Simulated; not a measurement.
**Single-point calculation, with input and output: Ga₃₁GeN₃₂ (charge −1) (part 1 of 2)**

- system: Ga₃₁GeN₃₂ (defect cell, 64 atoms in the cell, total charge −1)
- method: DFT, HSE06, PAW, plane waves (unnamed code)

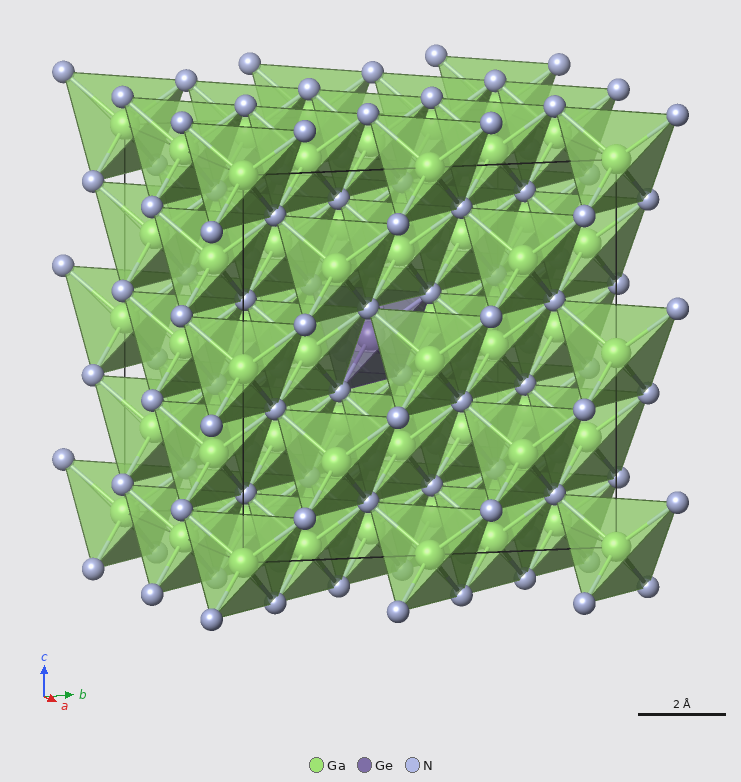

**Figure 1.** The structure (polyhedral view of the cell of the calculation, seen slightly off an axis; polyhedra are completed across the faces of the cell).

### Input file
```yaml
crystal:
  lattice:
    - [8.996242, 0.000000, 0.000000]
    - [0.000000, 8.996242, 0.000000]
    - [0.000000, 0.000000, 8.996242]
  atoms:
    - { symbol: Ga, position: [0.999936, 0.000400, 0.000577] }
    - { symbol: Ga, position: [0.999847, 0.000305, 0.500429] }
    - { symbol: Ga, position: [0.999850, 0.500246, 0.000482] }
    - { symbol: Ga, position: [0.999938, 0.500369, 0.500552] }
    - { symbol: Ga, position: [0.499780, 0.000310, 0.000480] }
    - { symbol: Ga, position: [0.499898, 0.000407, 0.500550] }
    - { symbol: Ga, position: [0.499901, 0.500369, 0.000583] }
    - { symbol: Ga, position: [0.249749, 0.250217, 0.000395] }
    - { symbol: Ga, position: [0.248957, 0.249420, 0.499091] }
    - { symbol: Ga, position: [0.249740, 0.750690, 0.000767] }
    - { symbol: Ga, position: [0.248965, 0.751414, 0.502033] }
    - { symbol: Ga, position: [0.750231, 0.250214, 0.000768] }
    - { symbol: Ga, position: [0.750952, 0.249432, 0.502029] }
    - { symbol: Ga, position: [0.750091, 0.750546, 0.000361] }
    - { symbol: Ga, position: [0.750869, 0.751326, 0.498835] }
    - { symbol: Ga, position: [0.249748, 0.000214, 0.250398] }
    - { symbol: Ga, position: [0.249739, 0.000593, 0.750872] }
    - { symbol: Ga, position: [0.248951, 0.498906, 0.249593] }
    - { symbol: Ga, position: [0.248968, 0.501844, 0.751596] }
    - { symbol: Ga, position: [0.750235, 0.000590, 0.250390] }
    - { symbol: Ga, position: [0.750090, 0.000179, 0.750734] }
    - { symbol: Ga, position: [0.750946, 0.501838, 0.249616] }
    - { symbol: Ga, position: [0.750868, 0.498647, 0.751505] }
    - { symbol: Ga, position: [0.999777, 0.250223, 0.250402] }
    - { symbol: Ga, position: [0.000121, 0.250214, 0.750868] }
    - { symbol: Ga, position: [0.000116, 0.750678, 0.250389] }
    - { symbol: Ga, position: [0.999742, 0.750549, 0.750731] }
    - { symbol: Ga, position: [0.498426, 0.249411, 0.249592] }
    - { symbol: Ga, position: [0.501397, 0.249437, 0.751598] }
    - { symbol: Ga, position: [0.501396, 0.751416, 0.249611] }
    - { symbol: Ga, position: [0.498170, 0.751329, 0.751506] }
    - { symbol: Ge, position: [0.499664, 0.500124, 0.500304] }
    - { symbol: N, position: [0.124807, 0.125263, 0.125448] }
    - { symbol: N, position: [0.125153, 0.125620, 0.625404] }
    - { symbol: N, position: [0.125155, 0.625221, 0.125800] }
    - { symbol: N, position: [0.124632, 0.625187, 0.625370] }
    - { symbol: N, position: [0.624760, 0.125622, 0.125800] }
    - { symbol: N, position: [0.624732, 0.125086, 0.625374] }
    - { symbol: N, position: [0.624732, 0.625186, 0.125269] }
    - { symbol: N, position: [0.621217, 0.621683, 0.621870] }
    - { symbol: N, position: [0.374855, 0.375328, 0.125312] }
    - { symbol: N, position: [0.377983, 0.378440, 0.622364] }
    - { symbol: N, position: [0.374779, 0.874761, 0.125947] }
    - { symbol: N, position: [0.374795, 0.875429, 0.625393] }
    - { symbol: N, position: [0.874308, 0.375241, 0.125952] }
    - { symbol: N, position: [0.874958, 0.375268, 0.625390] }
    - { symbol: N, position: [0.874741, 0.875202, 0.125340] }
    - { symbol: N, position: [0.874136, 0.874586, 0.625322] }
    - { symbol: N, position: [0.374857, 0.125131, 0.375508] }
    - { symbol: N, position: [0.374775, 0.125768, 0.874942] }
    - { symbol: N, position: [0.377979, 0.622177, 0.378624] }
    - { symbol: N, position: [0.374798, 0.625209, 0.875604] }
    - { symbol: N, position: [0.874312, 0.125774, 0.375420] }
    - { symbol: N, position: [0.874734, 0.125163, 0.875383] }
    - { symbol: N, position: [0.874952, 0.625204, 0.375452] }
    - { symbol: N, position: [0.874138, 0.625138, 0.874768] }
    - { symbol: N, position: [0.124681, 0.375334, 0.375513] }
    - { symbol: N, position: [0.125298, 0.375237, 0.874946] }
    - { symbol: N, position: [0.125296, 0.874759, 0.375419] }
    - { symbol: N, position: [0.124701, 0.875206, 0.875386] }
    - { symbol: N, position: [0.621705, 0.378436, 0.378628] }
    - { symbol: N, position: [0.624754, 0.375274, 0.875607] }
    - { symbol: N, position: [0.624754, 0.875426, 0.375453] }
    - { symbol: N, position: [0.624669, 0.874588, 0.874774] }
  symmetry: { detect: false }
kpoints:
  mp_grid: { grid: [1, 1, 1], shift: [0.25, 0.25, 0.25] }
hamiltonian:
  xc: hse06
total_charge: -1
scf:
  occupations: { method: fermi_dirac, width: 0.01 }
output:
  forces: true
  eigenvalues: true
  populations: true
  charged_corrections: { epsilon: 9.7 }
  eigenstates: { kpoints: [[0.25, 0.25, 0.25]], e_range: [-6.0, 6.0], localisation: true }
```

Launched with:
```bash
dft run in.yaml --threads 8 --pin off --max-ram 17100MiB --runs-dir r --events-out ev --progress --plain
```

### Output
```
Pseudopotentials: kind: paw
Functional definition: HSE06
  parameter a = 0.25
  parameter omega = 0.11/bohr
  exchange = pbe_x - a*pbe_x_sr(omega) + a*exact_x_sr(omega)
  correlation = pbe_c
Crystal: 64 atoms, lattice volume = 728.087 Å³
Basis set: ecut = 420 eV, 14147 PW (Γ), exchange–correlation on 128×128×128 points (8 copies of the dense FFT grid, shifted against one another)
Bands: 353, of which v1, the nominal top of the filled ones, is band 289 counted from 1 (288 counted from 0)
Symmetry: 1 space group operations
k-points: 1
Non-local potential: Ga, projectors of the file, l = 0: 2, l = 1: 2, l = 2: 3, l = 3: 1
Non-local potential: Ge, projectors of the file, l = 0: 2, l = 1: 2, l = 2: 3, l = 3: 1
Non-local potential: N, projectors of the file, l = 0: 2, l = 1: 2, l = 2: 1
PAW form: soft (Blöchl's): semilocal exchange-correlation on the pseudo side does not see the compensation charge
PAW frozen core: Ga, regenerated for the run's functional, and the local potential with it (the file was generated under x = pbe(κ = 0.804, μ = 0.2195149727645171), c = pbe(β = 0.06672455060314922))
PAW frozen core: Ge, regenerated for the run's functional, and the local potential with it (the file was generated under x = pbe(κ = 0.804, μ = 0.2195149727645171), c = pbe(β = 0.06672455060314922))
PAW frozen core: N, regenerated for the run's functional, and the local potential with it (the file was generated under x = pbe(κ = 0.804, μ = 0.2195149727645171), c = pbe(β = 0.06672455060314922))
PAW one-centre angular grid: Ga, 590 points (default); XC on 64 Gauss nodes
PAW one-centre angular grid: Ge, 590 points (default); XC on 64 Gauss nodes
PAW one-centre angular grid: N, 110 points (default); XC on 64 Gauss nodes
Initial density: superposition of atomic densities (neutral atoms scaled as one to the charged cell's electrons: chi_scale 0, normalization atom), corrected by the library's trained network
Initial wavefunctions: pseudopotential atomic-orbital guess
Functional: x = pbe(κ = 0.804, μ = 0.2195149727645171), c = pbe(β = 0.06672455060314922), warm-up for x = pbe(κ = 0.804, μ = 0.2195149727645171) + 0.25 (exact − pbe) at short range (hse, ω = 0.20786987370883472 Å⁻¹), c = pbe(β = 0.06672455060314922); HSE06 as pw.x's `hse` composes it (authors' and Libxc's form: `xc: wpbeh`)
SCF iter   1: F=—  HF=-133870.140281 eV  |F-HF|=—  |Δ(HF+E_count)|=         —  Δρ=8.55e-3  dr2=2.96e-1  ethr=1.77e-3  ⟨swp⟩=14.0  Hψ=1562  notcnv=0
preconditioner: auto → none  [insulator: Δε(μ)=1.129 eV  Ē_g=16.587 eV  σ=0.010 eV  W_gap=1.00  n_scr=250 (ndim 8)  ℏωp=33.1 eV  f_vac=0.000  D(μ)=0.00/eV (n_scr^D=0)]
iter 2 solved again at ethr=2.25e-6 eV; its pass at ethr=5.12e-5 eV (dr2=1.30e-2 eV) is discarded
SCF iter   2: F=—  HF=-133870.042910 eV  |F-HF|=—  |Δ(HF+E_count)|=   9.74e-2  Δρ=1.58e-3  dr2=1.33e-2  ethr=2.25e-6  ⟨swp⟩=10.0  Hψ=2051  notcnv=0  defer=5
SCF iter   3: F=—  HF=-133870.031567 eV  |F-HF|=—  |Δ(HF+E_count)|=   1.13e-2  Δρ=9.77e-4  dr2=3.88e-3  ethr=2.25e-6  ⟨swp⟩=5.0  Hψ=1006  notcnv=0  defer=2
SCF iter   4: F=—  HF=-133870.032103 eV  |F-HF|=—  |Δ(HF+E_count)|=   5.36e-4  Δρ=1.84e-4  dr2=1.24e-4  ethr=6.72e-7  ⟨swp⟩=4.0  Hψ=923  notcnv=0  defer=2
SCF iter   5: F=-133870.032619 eV  HF=-133870.032666 eV  |F-HF|=4.68e-5  |Δ(HF+E_count)|=   5.63e-4  Δρ=1.03e-4  dr2=5.33e-5  ethr=2.15e-8  ⟨swp⟩=5.0  Hψ=1023  notcnv=0  defer=2
SCF 1 stopped early in 5 iterations: F = -133870.032619 eV  dr2 = 5.33e-5
  greatest PAW one-centre occupation: 0.999 electrons in one spin orbital (limit 2), on the Ge atom at site 31 (counted from 0), in its partial waves of l = 2
Initial density: handed on by an earlier stage of this run
Initial wavefunctions: those handed on with the density
Functional: x = pbe(κ = 0.804, μ = 0.2195149727645171) + 0.25 (exact − pbe) at short range (hse, ω = 0.20786987370883472 Å⁻¹), c = pbe(β = 0.06672455060314922); HSE06 as pw.x's `hse` composes it (authors' and Libxc's form: `xc: wpbeh`)
Exchange kernel: α = 0.2500, screened, ω = 0.2079 Å⁻¹, Wigner–Seitz truncation, v(0) = 849.7016 eV·Å³, q-mesh 1×1×1, nearest image of the exchange supercell L = 9.00 Å, pair-density grid 45×45×45, without the augmentation charges, whose exchange is taken in its separable form (sized by the pseudopotential files, 64×64×64 at the most), smooth part of the exchange summed in real space on grids 48×60
Frozen-core exchange: fock
SCF iter   1: F=—  HF=-133885.807248 eV  |F-HF|=—  |Δ(HF+E_count)|=         —  Δρ=1.75e-2  dr2=8.82e-1  ethr=9.22e-8  ⟨swp⟩=14.0  Hψ=2150  notcnv=0
preconditioner: auto → none  [insulator: Δε(μ)=1.322 eV  Ē_g=19.841 eV  σ=0.010 eV  W_gap=1.00  n_scr=250 (ndim 8)  ℏωp=33.1 eV  f_vac=0.000  D(μ)=0.00/eV (n_scr^D=0)]
SCF iter   2: F=—  HF=-133885.364632 eV  |F-HF|=—  |Δ(HF+E_count)|=   4.43e-1  Δρ=4.22e-3  dr2=9.57e-2  ethr=9.22e-8  ⟨swp⟩=5.0  Hψ=1674  notcnv=0
SCF iter   3: F=—  HF=-133885.609730 eV  |F-HF|=—  |Δ(HF+E_count)|=   2.45e-1  Δρ=4.31e-3  dr2=5.34e-2  ethr=9.22e-8  ⟨swp⟩=5.0  Hψ=1596  notcnv=0
SCF iter   4: F=—  HF=-133885.601128 eV  |F-HF|=—  |Δ(HF+E_count)|=   8.60e-3  Δρ=1.53e-3  dr2=1.10e-2  ethr=9.22e-8  ⟨swp⟩=4.0  Hψ=1353  notcnv=0
SCF iter   5: F=—  HF=-133885.603492 eV  |F-HF|=—  |Δ(HF+E_count)|=   2.36e-3  Δρ=8.50e-4  dr2=1.87e-2  ethr=9.22e-8  ⟨swp⟩=4.0  Hψ=1370  notcnv=0
SCF iter   6: F=—  HF=-133885.600144 eV  |F-HF|=—  |Δ(HF+E_count)|=   3.35e-3  Δρ=1.09e-4  dr2=4.35e-4  ethr=9.22e-8  ⟨swp⟩=4.0  Hψ=1166  notcnv=0
SCF iter   7: F=—  HF=-133885.604858 eV  |F-HF|=—  |Δ(HF+E_count)|=   4.71e-3  Δρ=2.78e-4  dr2=2.60e-4  ethr=2.22e-8  ⟨swp⟩=5.0  Hψ=1354  notcnv=0
SCF iter   8: F=-133885.604675 eV  HF=-133885.604676 eV  |F-HF|=7.71e-7  |Δ(HF+E_count)|=   1.82e-4  Δρ=3.94e-5  dr2=7.85e-6  ethr=2.22e-8  ⟨swp⟩=4.0  Hψ=1072  notcnv=0
SCF 2 stopped early in 8 iterations: F = -133885.604675 eV  dr2 = 7.85e-6
  Residual-converged pass: ⟨swp⟩=4.0  Hψ=797  notcnv=0  max |occ|·‖R‖ = 4.7e-6 eV (tolerance 6.7e-6 eV)  dr2=7.86e-6  dr2_onsite=1.34e-6  max |Δocc| = 0.0e0
  greatest PAW one-centre occupation: 0.998 electrons in one spin orbital (limit 2), on the Ge atom at site 31 (counted from 0), in its partial waves of l = 2
hybrid outer 1: dexx = +2.752e-1 eV, tail = 6.16e-4 eV
SCF iter   1: F=—  HF=-133885.597319 eV  |F-HF|=—  |Δ(HF+E_count)|=         —  Δρ=7.57e-5  dr2=5.42e-5  ethr=5.33e-7  ⟨swp⟩=15.0  Hψ=936  notcnv=0
preconditioner: auto → none  [insulator: Δε(μ)=1.303 eV  Ē_g=19.666 eV  σ=0.010 eV  W_gap=1.00  n_scr=250 (ndim 8)  ℏωp=33.1 eV  f_vac=0.000  D(μ)=0.00/eV (n_scr^D=0)]
SCF iter   2: F=—  HF=-133885.597317 eV  |F-HF|=—  |Δ(HF+E_count)|=   1.10e-6  Δρ=2.45e-5  dr2=5.18e-6  ethr=8.64e-9  ⟨swp⟩=4.0  Hψ=1022  notcnv=0
SCF iter   3: F=—  HF=-133885.597333 eV  |F-HF|=—  |Δ(HF+E_count)|=   1.56e-5  Δρ=2.05e-5  dr2=2.53e-6  ethr=5.88e-10  ⟨swp⟩=6.0  Hψ=1053  notcnv=0  defer=2
SCF iter   4: F=—  HF=-133885.597332 eV  |F-HF|=—  |Δ(HF+E_count)|=   6.28e-7  Δρ=4.97e-6  dr2=1.20e-7  ethr=4.23e-10  ⟨swp⟩=4.0  Hψ=766  notcnv=0  defer=2
SCF iter   5: F=—  HF=-133885.597333 eV  |F-HF|=—  |Δ(HF+E_count)|=   3.36e-7  Δρ=3.55e-6  dr2=1.48e-7  ethr=1.45e-11  ⟨swp⟩=7.0  Hψ=1075  notcnv=0  defer=2
SCF iter   6: F=-133885.597333 eV  HF=-133885.597333 eV  |F-HF|=4.89e-8  |Δ(HF+E_count)|=   2.34e-8  Δρ=1.60e-6  dr2=5.26e-8  ethr=1.45e-11  ⟨swp⟩=5.0  Hψ=758  notcnv=0  defer=2
SCF 3 converged in 6 iterations: F = -133885.597333 eV  dr2 = 5.26e-8
  Residual-converged pass: ⟨swp⟩=3.0  Hψ=867  notcnv=0  max |occ|·‖R‖ = 2.1e-6 eV (tolerance 2.5e-6 eV)  dr2=5.46e-8  dr2_onsite=1.17e-9  max |Δocc| = 0.0e0
```

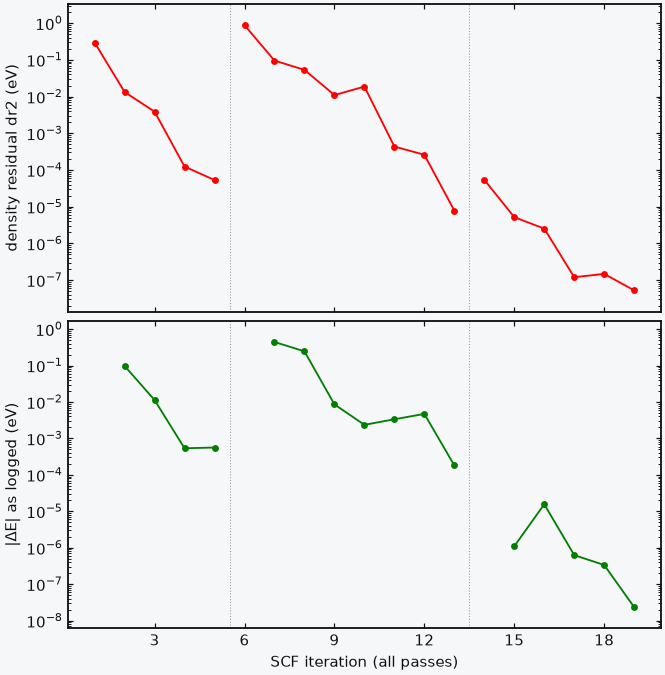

**Figure 2.** Convergence of the self-consistent field: density residual dr2 and size of the energy change against the SCF iteration. The run starts with a semilocal functional; after that each stretch between dotted lines is one SCF of the hybrid functional between two exact rebuilds of the exchange operator by the outer loop. Early passes are stopped at a loose threshold. The passes take 5, 8 and 6 iterations.

Time and hardware: a run of the HSE06 single point behind this (64 atoms in its input) needed 15 s on one NVIDIA GB200 GPU, with 8 threads of Arm Neoverse V2. The host was shared, and the unnamed code was a development build.
